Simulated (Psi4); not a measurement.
# TPSS/6-31G(d) (spherical functions, sweep point 7) run of C2H3O+ (SMILES CC#[O+])

Aim: the vertical ionisation energy of C2H3O+ at TPSS/6-31G* (spherical functions, sweep point 7), from 2 runs. Input form: a Python script.

The results are computed with Psi4 1.11.

4 further runs of the same task are left out: 4 set aside as unsound or not needed.

## Step 1: The structure to begin with

C2H3O+ has 6 atoms, charge +1, and is taken as a singlet. SMILES: `CC#[O+]`. The shape is that of a PBE0-D4/def2-TZVP optimisation.

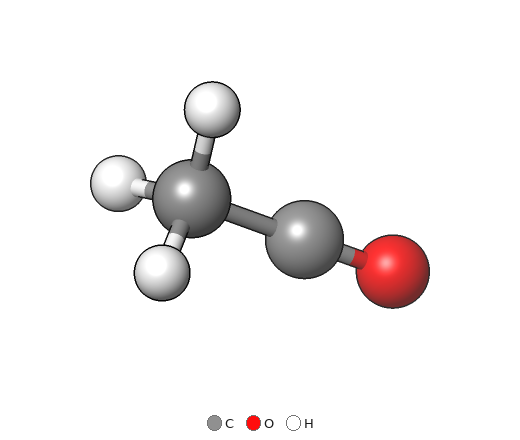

Viewed from a chosen angle; carbon grey, oxygen red, hydrogen white.

## Step 2: The energy at TPSS/6-31G(d) (spherical functions, sweep point 7)

c2h3o.py

```python
import psi4

psi4.set_memory('1600 MB')
psi4.set_num_threads(1)
psi4.core.set_output_file('run.log', False)

molecule = psi4.geometry("""
1 1
C     -0.60773592     0.58279154    -0.36396125
C      1.16728383    -1.11985170     0.69919867
O      2.55850020    -2.45286451     1.53200097
H     -0.13927282     0.84489655    -2.36820478
H     -2.50218636    -0.23810549    -0.15779213
H     -0.47639996     2.38332259     0.65856955
units bohr
symmetry c1
""")

psi4.set_options({
    'basis': '6-31G*',
    'reference': 'rks',
    'puream': True,
    'scf_type': 'pk',
    'dft_radial_points': 150,
    'dft_spherical_points': 974,
})

energy_value = psi4.energy('tpss')
print(f'total energy {energy_value:.8f} hartree = {energy_value * 27.211386:.5f} eV')
```

Run with:

```bash
$ python c2h3o.py
```

run.log:

```text
[...]
  Running in c1 symmetry.
[...]
  Nuclear repulsion =   64.708135197237624
[...]
  Multiplicity = 1
[...]
  Nalpha       = 11
  Nbeta        = 11
[...]
    Number of basis functions: 48
[...]
   @RKS iter   1:  -152.82111833976566    7.98554e-02   1.10766e-02 ADIIS/DIIS
[...]
   @RKS iter   8:  -152.94667925720165   -5.99747e-08   3.67886e-07 DIIS
[...]
    Orbital Energies [Eh]
    ---------------------
    Doubly Occupied:
       1A    -19.307292     2A    -10.447935     3A    -10.308615
       4A     -1.393039     5A     -1.028036     6A     -0.787076
       7A     -0.737757     8A     -0.737752     9A     -0.728895
      10A     -0.654301    11A     -0.654288
[...]
  @RKS Final Energy:  -152.94667925720165
   => Energetics <=
    Nuclear Repulsion Energy =             64.7081351972376240
    One-Electron Energy =                -327.8688495217121499
    Two-Electron Energy =                 130.4371497475833053
    DFT Exchange-Correlation Energy =     -20.2231146803104558
    Empirical Dispersion Energy =           0.0000000000000000
    VV10 Nonlocal Energy =                  0.0000000000000000
    Total Energy =                       -152.9466792572016516
[...]
 Multipole Moments:
 ------------------------------------------------------------------------------------
     Multipole            Electronic (a.u.)      Nuclear  (a.u.)        Total (a.u.)
 ------------------------------------------------------------------------------------
 L = 1.  Multiply by 2.5417464519 to convert [e a0] to [Debye]
 Dipole X            :          2.2484473           -3.0822134           -0.8337661
 Dipole Y            :         -2.1564584            2.9556645            0.7992061
 Dipole Z            :          1.3466622           -1.8458973           -0.4992351
 Magnitude           :                                                    1.2582257
[...]
```

The script printed:

```text
total energy -152.94667926 hartree = -4161.89113 eV
```

Run time: 21 s. Hardware: 1 thread of AMD EPYC 9R45 (Zen 5), shared host; peak memory 1.2 GiB.

## Step 3: Doublet [C2H3O]2+

calc.py

```python
import psi4

psi4.set_memory('1600 MB')
psi4.set_num_threads(1)
psi4.core.set_output_file('run.log', False)

geom = psi4.geometry("""
2 2
C     -0.60773592     0.58279154    -0.36396125
C      1.16728383    -1.11985170     0.69919867
O      2.55850020    -2.45286451     1.53200097
H     -0.13927282     0.84489655    -2.36820478
H     -2.50218636    -0.23810549    -0.15779213
H     -0.47639996     2.38332259     0.65856955
units bohr
symmetry c1
""")

psi4.set_options({
    'reference': 'uks',
    'puream': True,
    'scf_type': 'pk',
    'dft_radial_points': 150,
    'dft_spherical_points': 974,
    'maxiter': 150,
})

e, wfn = psi4.energy("tpss/6-31G*", return_wfn=True)
print(f'total energy {e:.8f} hartree = {e * 27.211386:.5f} eV')
```

Run with:

```bash
$ python calc.py
```

run.log:

```text
[...]
  Running in c1 symmetry.
[...]
  Nuclear repulsion =   64.708135197237624
[...]
  Multiplicity = 2
[...]
  Nalpha       = 11
  Nbeta        = 10
[...]
    Number of basis functions: 48
[...]
   @UKS iter   1:  -152.05854100613436    8.42433e-01   7.99925e-03 ADIIS/DIIS
[...]
   @UKS iter  18:  -152.14383488921570   -5.20834e-08   6.68611e-07 DIIS
[...]
   @S^2 Observed:                7.598299197E-01
[...]
    Orbital Energies [Eh]
    ---------------------
    Alpha Occupied:
       1A    -19.654176     2A    -10.768818     3A    -10.668023
       4A     -1.725237     5A     -1.369915     6A     -1.109553
       7A     -1.076473     8A     -1.049338     9A     -1.048510
      10A     -1.013764    11A     -0.975450
    Alpha Virtual:
      12A     -0.657208    13A     -0.641351    14A     -0.468542
      15A     -0.400112    16A     -0.374174    17A     -0.357291
      18A     -0.227516    19A     -0.054345    20A     -0.044813
      21A     -0.009141    22A      0.054348    23A      0.064311
      24A      0.195092    25A      0.224715    26A      0.259533
[...]
  @UKS Final Energy:  -152.14383488921570
   => Energetics <=
    Nuclear Repulsion Energy =             64.7081351972376240
    One-Electron Energy =                -320.3391174715101215
    Two-Electron Energy =                 123.3140165667733186
    DFT Exchange-Correlation Energy =     -19.8268691817165212
    Empirical Dispersion Energy =           0.0000000000000000
    VV10 Nonlocal Energy =                  0.0000000000000000
    Total Energy =                       -152.1438348892156966
[...]
 Multipole Moments:
 ------------------------------------------------------------------------------------
     Multipole            Electronic (a.u.)      Nuclear  (a.u.)        Total (a.u.)
 ------------------------------------------------------------------------------------
 L = 1.  Multiply by 2.5417464519 to convert [e a0] to [Debye]
 Dipole X            :          1.3774399           -3.0822134           -1.7047735
 Dipole Y            :         -1.4861310            2.9556645            1.4695335
 Dipole Z            :          0.9087747           -1.8458973           -0.9371227
 Magnitude           :                                                    2.4380280
[...]
```

The script printed:

```text
total energy -152.14383489 hartree = -4140.04462 eV
```

It took 75 s on 1 thread of AMD EPYC 9R45 (Zen 5), shared host; peak memory 1.2 GiB.

## Step 4: Outcome

At TPSS/6-31G* (spherical functions, sweep point 7):

| quantity | value |
| --- | --- |
| singlet C2H3O+: total energy | -152.94668 Eh |
| singlet C2H3O+: HOMO energy | -17.80 eV |
| singlet C2H3O+: LUMO energy | -9.25 eV |
| singlet C2H3O+: HOMO–LUMO gap | 8.55 eV |
| doublet [C2H3O]2+: total energy | -152.14383 Eh |
| doublet [C2H3O]2+: HOMO energy (highest over α and β) | -26.22 eV |
| doublet [C2H3O]2+: LUMO energy (lowest over α and β) | -25.83 eV |
| doublet [C2H3O]2+: ⟨S²⟩ | 0.760 |
| vertical ionisation energy (to the doublet dication) | 21.847 eV |

The vertical ionisation energy comes to 21.85 eV (2108 kJ/mol). −ε(HOMO) before ionisation, 17.80 eV, is 4.04 eV below this ionisation energy.
